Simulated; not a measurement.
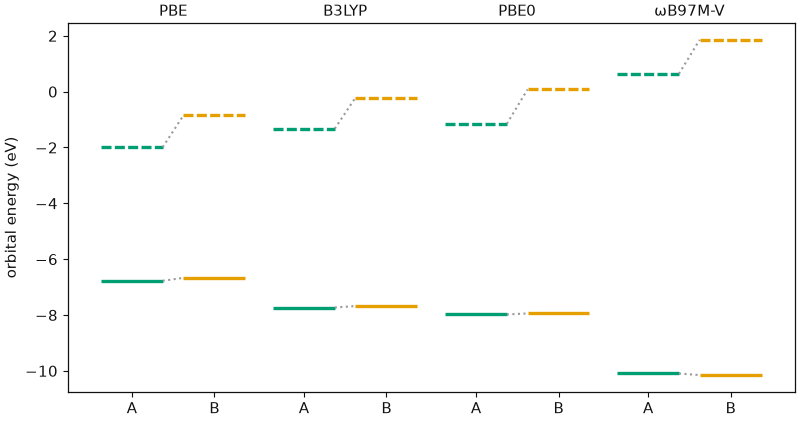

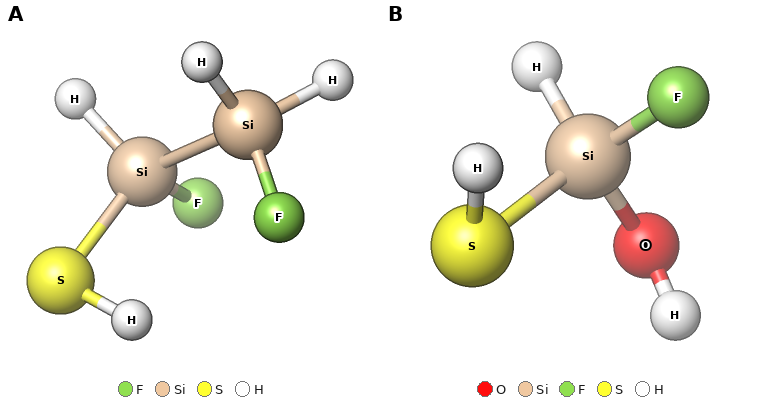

One change: A, Si₂H₄SF₂ (SMILES F[SiH2][Si@@H](F)S), becomes B, SiH₃SOF (SMILES O[Si@H](F)S). SiH₂F (bound through Si) on Si is replaced by OH. HOMO (solid) and LUMO (dashed) computed in def2-TZVPP at PBE0-D4/def2-TZVP geometries, both minima by their frequencies, gas phase. Empty levels above zero depend strongly on the basis.

> What does the change do to HOMO and LUMO?

PBE: the HOMO rises by 0.10 eV, the LUMO rises by 1.13 eV, and the separation goes from 4.79 to 5.82 eV. B3LYP: the HOMO rises by 0.05 eV, the LUMO rises by 1.11 eV, and the separation goes from 6.41 to 7.46 eV. PBE0: the HOMO rises by 0.04 eV, the LUMO rises by 1.23 eV, and the separation goes from 6.83 to 8.02 eV. ωB97M-V: the HOMO falls by 0.06 eV, the LUMO rises by 1.22 eV, and the separation goes from 10.73 to 12.01 eV.

> Do the functionals agree on the effect?

Not on every direction; the HOMO shift lies between −0.06 and 0.10 eV and the LUMO shift between 1.11 and 1.23 eV, while the separations themselves differ by up to 6.2 eV between functionals.

Note: one conformer of each flexible molecule.
